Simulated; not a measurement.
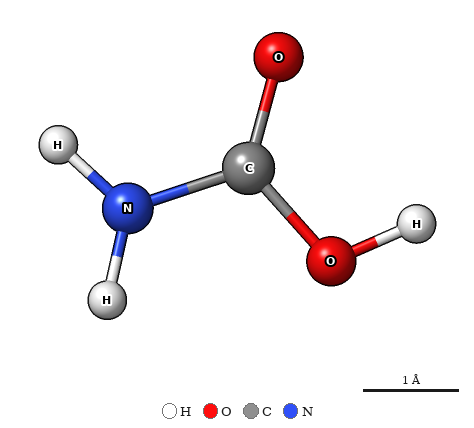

This is the input geometry for a relaxation of CH₃NO₂. Style: ball-and-stick. Shown at a tilt.



Theory: RKS PBE0-D4/def2-TZVP.

Input
```yaml
crystal:
  periodic: [false, false, false]
  atoms:
    - {symbol: H, position_ang: [-0.223549, 0.152388, -1.565754]}
    - {symbol: O, position_ang: [-0.293663, -0.605952, -0.948560]}
    - {symbol: C, position_ang: [0.007105, -0.161214, 0.264607]}
    - {symbol: N, position_ang: [-0.055298, -1.116567, 1.200416]}
    - {symbol: O, position_ang: [0.311908, 1.002829, 0.512332]}
    - {symbol: H, position_ang: [0.156000, -0.874439, 2.149773]}
    - {symbol: H, position_ang: [-0.308463, -2.055489, 0.955920]}
basis:
  gaussian: {orbitals: def2-TZVP}
hamiltonian: {xc: pbe0, dispersion: d4}
relax: {f_tol: 0.005, max_steps: 200}
```

Run as
```bash
dft run in.yaml --threads 4 --pin off --events-out ev --progress --plain --max-ram 9574MiB
```

**Where does the relaxation end?**

After 7 geometry steps the energy has fallen by 4.30 kJ/mol. The largest force component goes from 2.2 to 0.00036 eV/Å. C3 moves most after the best rigid fit: 0.027 Å. By element the largest moves are C 0.027 Å, O 0.024 Å, H 0.022 Å, N 0.002 Å. Some distances before and after: O2–C3 1.327 → 1.352 Å, C3–O5 1.229 → 1.206 Å, H1–O2 0.980 → 0.964 Å, C3–N4 1.339 → 1.349 Å. Among the angles between lasting bonds that change: N4–C3–O5 123.1° → 125.8°, O2–C3–N4 112.9° → 110.8°. Cost: 12 s on 4 threads of Arm Neoverse V1 (shared host).

Final geometry:

```xyz
7

H    -0.2223    0.1432   -1.5459
O    -0.2956   -0.6124   -0.9510
C     0.0143   -0.1383    0.2766
N    -0.0558   -1.1186    1.2004
O     0.3100    1.0111    0.4898
H     0.1532   -0.8893    2.1527
H    -0.3098   -2.0541    0.9461
```
